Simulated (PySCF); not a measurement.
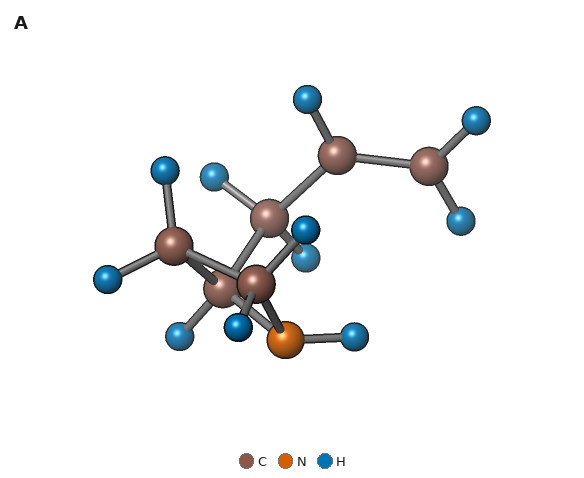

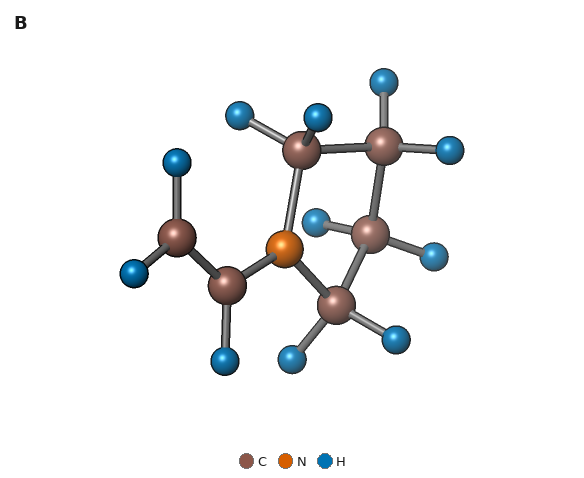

2 stationary structures of one formula. Geometries: GFN2-xTB. Electronic energies: CAM-B3LYP/def2-SVPD (PySCF 2.14.0), without zero-point energy. No frequency run is at hand to confirm each as a minimum. Each is one conformer, not always the lowest.

> Which is lowest in energy, and by how much?

B is lowest; A lies 24.6 kcal/mol above it. A is `C=CC[C@@H]1CCN1`, B is `C=CN1CCCC1`.

Cost: of two timed runs behind this (TDDFT CAM-B3LYP/def2-SVPD; inputs of 18 atoms), the shorter took 62 s of wall time and the longer 63 s, on one thread (processor not recorded).
